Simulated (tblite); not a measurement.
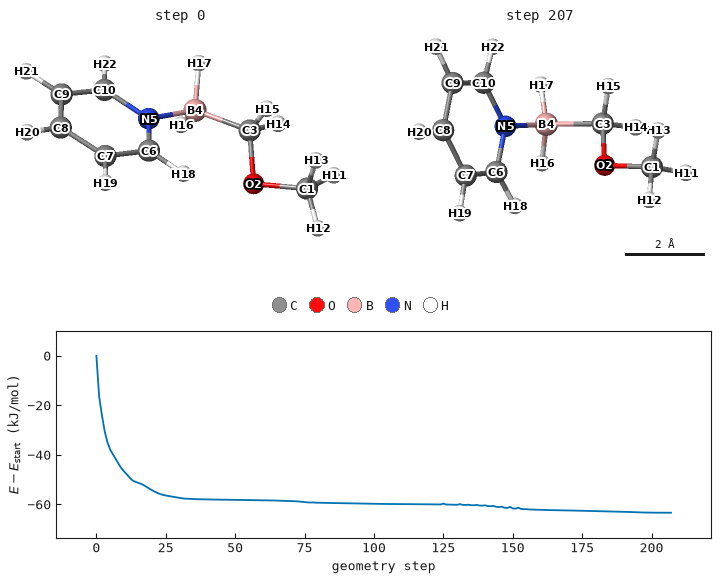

First and last geometry of a relaxation of C$_{7}$H$_{12}$BNO, with the history of the run. The picture is a ball-and-stick view, seen from a free direction.

The calculation used GFN2-xTB geometry optimisation, gas phase (tblite 0.8.0). 

Read the history and describe the run.

Answer. It converged. The atom that moves furthest after the best rigid fit is H21 (1.90 Å). By element the largest moves are H 1.90 Å, C 1.08 Å, B 0.75 Å, O 0.65 Å, N 0.46 Å. Some distances before and after: C3–B4 1.552 → 1.652 Å, N5–C10 1.368 → 1.330 Å, O2–C3 1.388 → 1.424 Å, B4–N5 1.520 → 1.554 Å. Bond angles that change, for instance: C3–B4–N5 117.3° → 102.3°, C1–O2–C3 102.2° → 113.2°, H16–B4–H17 104.0° → 114.1°. Among other motions, torsion angles change about B4–N5 by about 70°. After 207 geometry steps the energy has fallen by 63.3 kJ/mol.

Run time: the GFN2-xTB geometry optimisation behind this (22 atoms in its input) took 1.4 s (wall time) on one thread of Arm Neoverse V2, with a peak memory of 0.18 GiB. The host was shared, so the time is rough.
